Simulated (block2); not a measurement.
**SiH3Cl (SiClH3): DMRG/ANO-RCC-MB**

What is the vertical ionisation energy of SiH3Cl (SiClH3) at DMRG/ANO-RCC-MB? Input form: a Python script.

Program for the calculation: block2 0.5.4.

4 further runs of the same task are left out: 4 set aside as unsound or not needed.

### 1 The structure to begin with

SiH3Cl: 5 atoms, total charge 0, spin state singlet. As SMILES, `[H][Si]([H])([H])Cl`. The shape is that of a GFN2-xTB optimisation.

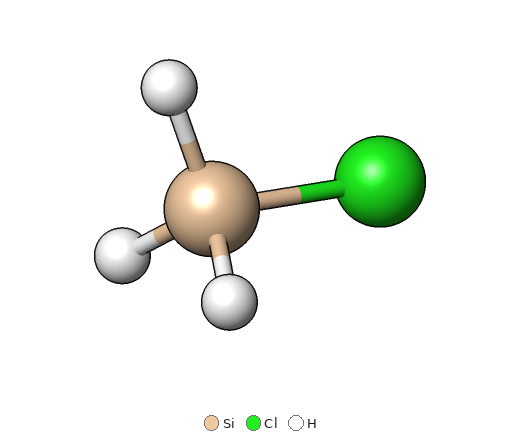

The structure, seen from a chosen angle (silicon light orange, chlorine green, hydrogen white).

### 2 The energy at DMRG/ANO-RCC-MB

Contents of job.py:

```python
import numpy as np
from pyscf import cc, dft, gto, mcscf, mp, scf
from pyblock2._pyscf.ao2mo import integrals as itg
from pyblock2.driver.core import DMRGDriver, SymmetryTypes

mol = gto.M(atom=[
    ("Si", (0.000290, 0.001940, -0.129410)),
    ("Cl", (0.010690, -0.020840, 1.880630)),
    ("H", (1.382330, 0.011210, -0.594910)),
    ("H", (-0.700750, 1.203700, -0.566480)),
    ("H", (-0.692550, -1.196020, -0.589840)),
], basis="ano-rcc-mb", spin=0, verbose=4)
print("nao: %d" % (mol.nao))
mf = scf.RHF(mol)
mf.conv_tol = 1e-10
mf.max_cycle = 200
mf.kernel()
if not mf.converged:
    mf = mf.newton().run(mf.mo_coeff, mf.mo_occ)
print(f"E(HF): {mf.e_tot:.10f}")
ref = mf
pt = mp.MP2(ref, frozen=10).run()
mycc = cc.CCSD(ref, frozen=10)
mycc.max_cycle = 150
mycc.kernel()
print("MP2 total energy: %.10f" % (pt.e_tot))
if mycc.converged:
    print(f"CCSD total energy: {mycc.e_tot:.10f}")
    print("E(CCSD(T)): %.10f" % (mycc.e_tot + mycc.ccsd_t()))
    print(f"T1 diagnostic: {mycc.get_t1_diagnostic():.4f}")
ks = dft.RKS(mol, xc="m06l").set(conv_tol=1e-9, verbose=3).run()
if ks.converged:
    print("E(M06-L): %.8f" % (ks.e_tot))
ks = dft.RKS(mol, xc="wb97x").set(conv_tol=1e-9, verbose=3).run()
if ks.converged:
    print(f"E(wB97X): {ks.e_tot:.8f}")
ks = dft.RKS(mol, xc="b3lyp").set(conv_tol=1e-9, verbose=3).run()
if ks.converged:
    print(f"E(B3LYP): {ks.e_tot:.8f}")
occ_no, mo = mcscf.addons.make_natural_orbitals(cc.CCSD(mf, frozen=10).run())
mf.mo_coeff = mo
ncas, n_elec, spin, ecore, h1e, g2e, orb_sym = itg.get_rhf_integrals(mf, ncore=10, ncas=11, pg_symm=False, g2e_symm=8)
dmrg = DMRGDriver(scratch="./tmp", symm_type=SymmetryTypes.SU2, stack_mem=1500 << 20, n_threads=1)
dmrg.initialize_system(n_sites=ncas, n_elec=n_elec, spin=spin, orb_sym=orb_sym)
mpo = dmrg.get_qc_mpo(h1e=h1e, g2e=g2e, ecore=ecore, iprint=0)
occs = np.array([1.8] * 7 + [0.2] * 4)
psi = dmrg.get_random_mps(tag="GS", bond_dim=75, nroots=1, occs=occs)
bond_dims = [75] * 3 + [100] * 2
noises = [0.0001] * 3 + [1e-05] * 2 + [0]
thrds = [1e-09] * 5
e = dmrg.dmrg(mpo, psi, n_sweeps=11, tol=1e-07, bond_dims=bond_dims, noises=noises, thrds=thrds, iprint=2)
ms, dws, es = dmrg.get_dmrg_results()
print("DW: %.3e" % (dws[-1]))
print("final energy: %.10f" % (e))
dm1 = dmrg.get_1pdm(psi)
print("NOONs:", np.round(np.linalg.eigvalsh(dm1)[::-1], 5).tolist())
c_act = mf.mo_coeff[:, 10:21]
dm_ao = c_act @ dm1 @ c_act.T + 2 * mf.mo_coeff[:, :10] @ mf.mo_coeff[:, :10].T
print("dipole / D:", np.round(scf.hf.dip_moment(mol, dm_ao, verbose=0), 4).tolist())
print(f"largest bipartite entropy: {max(dmrg.get_bipartite_entanglement(psi)):.4f}")
csf, coef = dmrg.get_csf_coefficients(psi, cutoff=0.08, iprint=1)
print("leading coefficient squared: %.4f" % (np.max(np.abs(coef)) ** 2))
ci = mcscf.CASCI(mf, 11, (7, 7))
ci.fix_spin_(ss=0)
ci.fcisolver.conv_tol = 1e-10
ci.fcisolver.max_cycle = 200
ci.kernel()
print("E(FCI): %.10f" % (ci.e_tot))
```

Command:

```bash
$ python job.py
```

Standard output:

```text
[INPUT] verbose = 4
[INPUT] num. atoms = 5
[INPUT] num. electrons = 34
[INPUT] charge = 0
[INPUT] spin (= nelec alpha-beta = 2S) = 0
[INPUT] symmetry False subgroup None
[INPUT] Mole.unit = angstrom
[INPUT] Symbol           X                Y                Z      unit          X                Y                Z       unit  Magmom
[INPUT]  1 Si     0.000290000000   0.001940000000  -0.129410000000 AA    0.000548020576   0.003666068682  -0.244549457780 Bohr   0.0
[INPUT]  2 Cl     0.010690000000  -0.020840000000   1.880630000000 AA    0.020201172272  -0.039381892436   3.553875641641 Bohr   0.0
[INPUT]  3 H      1.382330000000   0.011210000000  -0.594910000000 AA    2.612225113770   0.021183829856  -1.124216968765 Bohr   0.0
[INPUT]  4 H     -0.700750000000   1.203700000000  -0.566480000000 AA   -1.324225581789   2.274663336139  -1.070492055044 Bohr   0.0
[INPUT]  5 H     -0.692550000000  -1.196020000000  -0.589840000000 AA   -1.308729827568  -2.260150239502  -1.114636057313 Bohr   0.0

nuclear repulsion = 88.0988483391173
number of shells = 7
number of NR pGTOs = 130
number of NR cGTOs = 21
basis = ano-rcc-mb
ecp = {}
CPU time:         1.22
nao: 21

[... 84 lines left out ...]
converged SCF energy = -750.859169982997
[... 74 lines left out ...]
 --> Site =    7-   8 .. Mmps =   75 Ndav =   8 E =   -749.5874431905 Error = 5.48e-09 FLOPS = 8.03e+08 Tdav = 0.01 T = 0.07
[... 20 lines left out ...]
 <-- Site =    0-   1 .. Mmps =   14 Ndav =   5 E =   -749.5999425554 Error = 1.03e-20 FLOPS = 2.86e+08 Tdav = 0.00 T = 0.01
[... 29 lines left out ...]
 <-- Site =    8-   9 .. Mmps =   10 Ndav =   1 E =   -749.6003992853 Error = 0.00e+00 FLOPS = 5.23e+08 Tdav = 0.00 T = 0.02
[... 20 lines left out ...]
 --> Site =    3-   4 .. Mmps =  100 Ndav =   2 E =   -749.6004543424 Error = 0.00e+00 FLOPS = 2.35e+09 Tdav = 0.01 T = 0.11
[... 20 lines left out ...]
 <-- Site =    4-   5 .. Mmps =  100 Ndav =   3 E =   -749.6004587884 Error = 1.26e-08 FLOPS = 4.29e+09 Tdav = 0.04 T = 0.42
[... 20 lines left out ...]
 --> Site =    7-   8 .. Mmps =   54 Ndav =   2 E =   -749.6004588187 Error = 8.97e-20 FLOPS = 1.58e+09 Tdav = 0.01 T = 0.09
[... 15 lines left out ...]
 <-- Site =    5-   6 .. Mmps =  100 Ndav =   4 E =   -749.6004696136 Error = 3.79e-06 FLOPS = 9.55e+09 Tdav = 0.06 T = 0.34
 <-- Site =    4-   5 .. Mmps =  100 Ndav =   3 E =   -749.6004588743 Error = 1.30e-08 FLOPS = 4.17e+09 Tdav = 0.04 T = 0.49
 <-- Site =    3-   4 .. Mmps =   92 Ndav =   1 E =   -749.6004588259 Error = 3.89e-20 FLOPS = 2.23e+09 Tdav = 0.01 T = 0.13
 <-- Site =    2-   3 .. Mmps =   39 Ndav =   1 E =   -749.6004588259 Error = 7.54e-21 FLOPS = 1.14e+09 Tdav = 0.00 T = 0.07
 <-- Site =    1-   2 .. Mmps =   12 Ndav =   1 E =   -749.6004588259 Error = 1.32e-20 FLOPS = 2.77e+08 Tdav = 0.00 T = 0.03
 <-- Site =    0-   1 .. Mmps =    5 Ndav =   1 E =   -749.6004588259 Error = 7.77e-21 FLOPS = 1.30e+07 Tdav = 0.00 T = 0.01
[... 2 lines left out ...]
 | Dmem = 1.65 MB (11%) | Imem = 65.2 KB (97%) | Hmem = 31.2 MB | Wmem = 96.2 KB | Pmem = 0 B
 | Tread = 0.011 | Twrite = 0.018 | Tfpread = 0.010 | Tfpwrite = 0.014 | Tmporead = 0.000
 | data = 4.74 MB | cpsd = 3.81 MB | Tasync = 0.000
 | Trot = 0.034 | Tctr = 0.000 | Tint = 0.001 | Tmid = 0.000 | Tdctr = 0.001 | Tdiag = 0.009 | Tinfo = 0.007
 | Teff = 1.010 | Tprt = 0.000 | Teig = 0.137 | Tblk = 1.214 | Tmve = 0.063 | Tdm = 0.000 | Tsplt = 0.010 | Tsvd = 0.000 | Torth = 0.000

DW: 3.793e-06
final energy: -749.6004696136
NOONs: [1.99942, 1.99777, 1.99776, 1.98763, 1.97736, 1.97063, 1.97062, 0.03069, 0.02454, 0.02451, 0.01907]
dipole / D: [-0.0062, 0.0235, -1.9256]
largest bipartite entropy: 0.2906
DTRIE T =      0.001
Number of CSF =          1 (cutoff =      0.08)
Sum of weights of included CSF =    0.951588886762799

CSF          0 22222220000  =   -0.975494175668312
leading coefficient squared: 0.9516

******** <class 'pyscf.mcscf.casci.CASCI'> ********
CAS (7e+7e, 11o), ncore = 10, nvir = 0
natorb = False
canonicalization = True
sorting_mo_energy = False
max_memory 1800 MB (current use 343 MB)
******** <class 'pyscf.fci.addons.SpinPenaltyFCISolver'> ********
max. cycles = 200
conv_tol = 1e-10
davidson only = True
linear dependence = 1e-12
level shift = 0.001
max iter space = 12
max_memory 1800 MB
nroots = 1
pspace_size = 400
spin = None
Density matrix diagonal elements [1.99941517 1.99775302 1.99774488 1.98760276 1.97734821 1.97061037
 1.97060883 0.03070592 0.02456782 0.02453897 0.01910404]
CASCI converged
CASCI E = -749.600475386379  E(CI) = -36.5184661837018  S^2 = 0.0000000
E(FCI): -749.6004753864
```

Wall time 40 s (1 thread of Intel Xeon at 2.50GHz (Skylake/Cascade Lake), shared host); peak memory 0.32 GiB.

### 3 The doublet cation: a single-point energy at DMRG/ANO-RCC-MB

Contents of mol.xyz:

```xyz
5
ClH3Si
Si     0.000290     0.001940    -0.129410
Cl     0.010690    -0.020840     1.880630
H      1.382330     0.011210    -0.594910
H     -0.700750     1.203700    -0.566480
H     -0.692550    -1.196020    -0.589840
```

Contents of job.py:

```python
import numpy as np
from pyscf import cc, dft, gto, mcscf, mp, scf
from pyblock2._pyscf.ao2mo import integrals as itg
from pyblock2.driver.core import DMRGDriver, SymmetryTypes

geom = "mol.xyz"
mol = gto.M(
    atom=geom,
    basis="ano-rcc-mb",
    charge=1,
    spin=1,
    verbose=3,
    max_memory=2000,
)
print("basis functions: %d" % (mol.nao))
mf = scf.ROHF(mol)
mf.conv_tol = 1e-10
mf.max_cycle = 200
mf.kernel()
if not mf.converged:
    mf = mf.newton().run(mf.mo_coeff, mf.mo_occ)
print("E(HF): %.10f" % (mf.e_tot))
# MP2, CCSD and CCSD(T) with the same frozen core
ref = scf.UHF(mol).run(mf.make_rdm1(), conv_tol=1e-10)
pt = mp.MP2(ref, frozen=10).run()
mycc = cc.CCSD(ref, frozen=10)
mycc.max_cycle = 150
mycc.kernel()
print(f"MP2 total energy: {pt.e_tot:.10f}")
if mycc.converged:
    print("E(CCSD): %.10f" % (mycc.e_tot))
    print("CCSD(T) total energy: %.10f" % (mycc.e_tot + mycc.ccsd_t()))
# a few density functionals on the same geometry and basis
ks = dft.UKS(mol, xc="m06l").set(conv_tol=1e-9, verbose=3).run(mf.make_rdm1())
if ks.converged:
    print("E(M06-L): %.8f" % (ks.e_tot))
ks = dft.UKS(mol, xc="wb97x").set(conv_tol=1e-9, verbose=3).run(mf.make_rdm1())
if ks.converged:
    print("E(wB97X): %.8f" % (ks.e_tot))
ks = dft.UKS(mol, xc="b3lyp").set(conv_tol=1e-9, verbose=3).run(mf.make_rdm1())
if ks.converged:
    print("E(B3LYP): %.8f" % (ks.e_tot))
# natural orbitals of MP2 give a compact matrix product state
occ_no, mo = mcscf.addons.make_natural_orbitals(mp.MP2(mf.to_uhf(), frozen=10).run())
mf.mo_coeff = mo
ncas, n_elec, spin, ecore, h1e, g2e, orb_sym = itg.get_rhf_integrals(mf, ncore=10, ncas=11, pg_symm=False, g2e_symm=1)
driver = DMRGDriver(scratch="./tmp", symm_type=SymmetryTypes.SU2, stack_mem=1500 << 20, n_threads=1)
# orbital ordering
idx = driver.orbital_reordering(h1e, g2e, method="fiedler")
print("orbital order:", idx.tolist())
h1e = h1e[np.ix_(idx, idx)]
g2e = g2e[np.ix_(idx, idx, idx, idx)]
orb_sym = np.array(orb_sym)[idx]
driver.initialize_system(n_sites=ncas, n_elec=n_elec, spin=spin, orb_sym=orb_sym)
mpo = driver.get_qc_mpo(h1e=h1e, g2e=g2e, ecore=ecore, iprint=0)
occs = np.array([1.9] * 6 + [1.0] * 1 + [0.1] * 4)[idx]
ket = driver.get_random_mps(tag="GS", bond_dim=25, nroots=1, occs=occs)
bond_dims = [25] * 4 + [50] * 2 + [100] * 2
noises = [0.0001] * 4 + [0.0001] * 2 + [1e-05] * 2 + [0]
thrds = [1e-09] * 8
e = driver.dmrg(mpo, ket, n_sweeps=14, tol=1e-06, bond_dims=bond_dims, noises=noises, thrds=thrds, iprint=2)
ms, dws, es = driver.get_dmrg_results()
print("max discarded weight: %.3e" % (dws[-1]))
print("E(final): %.10f" % (e))
dm1 = driver.get_1pdm(ket)
print("natural occupations:", np.round(np.linalg.eigvalsh(dm1)[::-1], 5).tolist())
c_act = mf.mo_coeff[:, 10:21][:, idx]
dm_ao = c_act @ dm1 @ c_act.T + 2 * mf.mo_coeff[:, :10] @ mf.mo_coeff[:, :10].T
print("dipole moment (debye):", np.round(scf.hf.dip_moment(mol, dm_ao, verbose=0), 4).tolist())
print(f"largest bipartite entropy: {max(driver.get_bipartite_entanglement(ket)):.4f}")
csf, coef = driver.get_csf_coefficients(ket, cutoff=0.05, iprint=1)
print(f"c0^2: {np.max(np.abs(coef)) ** 2:.4f}")
# FCI check
ci = mcscf.CASCI(mf, 11, (7, 6))
ci.fix_spin_(ss=0.75)
ci.fcisolver.conv_tol = 1e-10
ci.fcisolver.max_cycle = 200
ci.kernel()
print("E(FCI): %.10f" % (ci.e_tot))
```

Command:

```bash
$ python job.py
```

Standard output:

```text
basis functions: 21
converged SCF energy = -749.102012251593
E(HF): -749.1020122516
converged SCF energy = -749.102795126193  <S^2> = 0.75461094  2S+1 = 2.0046056
E(UMP2) = -749.141311920794  E_corr = -0.0385167946013473
E(SCS-UMP2) = -749.146904381315  E_corr = -0.0441092551224506
E(UCCSD) = -749.1621328782891  E_corr = -0.05933775209641911
MP2 total energy: -749.1413119208
E(CCSD): -749.1621328783
UCCSD(T) correction = -0.000826633932147064
CCSD(T) total energy: -749.1629595122

WARN: HOMO -0.614394146607024 >= LUMO -0.613636154876153

[... 2 lines left out ...]
converged SCF energy = -750.399961747518  <S^2> = 0.75355071  2S+1 = 2.0035476
[... 40 lines left out ...]
 <-- Site =    8-   9 .. Mmps =    9 Ndav =   3 E =   -749.1363659714 Error = 0.00e+00 FLOPS = 1.65e+08 Tdav = 0.00 T = 0.02
[... 21 lines left out ...]
 --> Site =    4-   5 .. Mmps =   25 Ndav =   8 E =   -749.1592758518 Error = 2.50e-04 FLOPS = 1.16e+09 Tdav = 0.02 T = 0.14
[... 21 lines left out ...]
 <-- Site =    2-   3 .. Mmps =   25 Ndav =   6 E =   -749.1604625521 Error = 6.55e-05 FLOPS = 5.79e+08 Tdav = 0.01 T = 0.04
[... 30 lines left out ...]
 <-- Site =    9-  10 .. Mmps =    3 Ndav =   1 E =   -749.1625188155 Error = 0.00e+00 FLOPS = 1.39e+08 Tdav = 0.00 T = 0.01
[... 21 lines left out ...]
 --> Site =    3-   4 .. Mmps =  100 Ndav =  11 E =   -749.1630419513 Error = 4.92e-06 FLOPS = 2.64e+09 Tdav = 0.07 T = 0.18
[... 21 lines left out ...]
 <-- Site =    3-   4 .. Mmps =  100 Ndav =   7 E =   -749.1633857844 Error = 1.72e-05 FLOPS = 3.84e+09 Tdav = 0.09 T = 0.27
[... 16 lines left out ...]
 --> Site =    4-   5 .. Mmps =  100 Ndav =   4 E =   -749.1633805365 Error = 1.21e-05 FLOPS = 6.02e+09 Tdav = 0.11 T = 0.58
 --> Site =    5-   6 .. Mmps =  100 Ndav =   3 E =   -749.1633545405 Error = 6.70e-07 FLOPS = 4.87e+09 Tdav = 0.06 T = 0.58
 --> Site =    6-   7 .. Mmps =  100 Ndav =   1 E =   -749.1633523936 Error = 3.82e-19 FLOPS = 2.69e+09 Tdav = 0.01 T = 0.14
 --> Site =    7-   8 .. Mmps =   48 Ndav =   1 E =   -749.1633523936 Error = 3.57e-20 FLOPS = 1.42e+09 Tdav = 0.00 T = 0.09
 --> Site =    8-   9 .. Mmps =   17 Ndav =   1 E =   -749.1633523936 Error = 1.13e-20 FLOPS = 2.99e+08 Tdav = 0.00 T = 0.04
 --> Site =    9-  10 .. Mmps =    5 Ndav =   1 E =   -749.1633523936 Error = 4.72e-21 FLOPS = 2.30e+07 Tdav = 0.00 T = 0.01
[... 8 lines left out ...]
max discarded weight: 1.563e-05
E(final): -749.1633857779
natural occupations: [1.99921, 1.99829, 1.98768, 1.97232, 1.96465, 1.95825, 1.0146, 0.0336, 0.02659, 0.02543, 0.01938]
dipole moment (debye): [-0.2504, -0.153, 2.5271]
largest bipartite entropy: 0.3544
mps center changed (temporarily)
DTRIE T =      0.005
Number of CSF =          5 (cutoff =      0.05)
Sum of weights of included CSF =    0.946533147964675

CSF          0 00202022-22  =    0.956386699130783
CSF          1 0020-022222  =    0.140963708390656
CSF          2 0020-+-2222  =   -0.066478897611715
CSF          3 20002022-22  =   -0.061914721588636
CSF          4 02200022-22  =   -0.061106350161729
c0^2: 0.9147
CASCI E = -749.163444861584  E(CI) = -36.0798156143329  S^2 = 0.7500000
E(FCI): -749.1634448616
```

Wall time 74 s (1 thread of Intel Xeon at 2.50GHz (Skylake/Cascade Lake), shared host); peak memory 0.32 GiB.

### 4 Summary of results

Level: DMRG/ANO-RCC-MB, 10 core orbitals frozen.

| quantity | value |
| --- | --- |
| run 1, DMRG/ANO-RCC-MB: total energy | -749.60047 Eh |
| run 1, DMRG/ANO-RCC-MB: dipole moment (of the density that the program reports) | 1.93 D |
| run 1, DMRG/ANO-RCC-MB: T1 diagnostic of the CCSD step | 0.005 |
| doublet cation: total energy | -749.16339 Eh |
| vertical ionisation energy (to the doublet cation) | 11.894 eV |

What this shows: The vertical ionisation energy comes to 11.89 eV (1148 kJ/mol). In a minimal basis such a difference can be off by several eV, whatever the method. The basis (run 1, DMRG/ANO-RCC-MB) was made for a relativistic Hamiltonian, but the run is non-relativistic. The basis (doublet cation) was made for a relativistic Hamiltonian, but the run is non-relativistic.
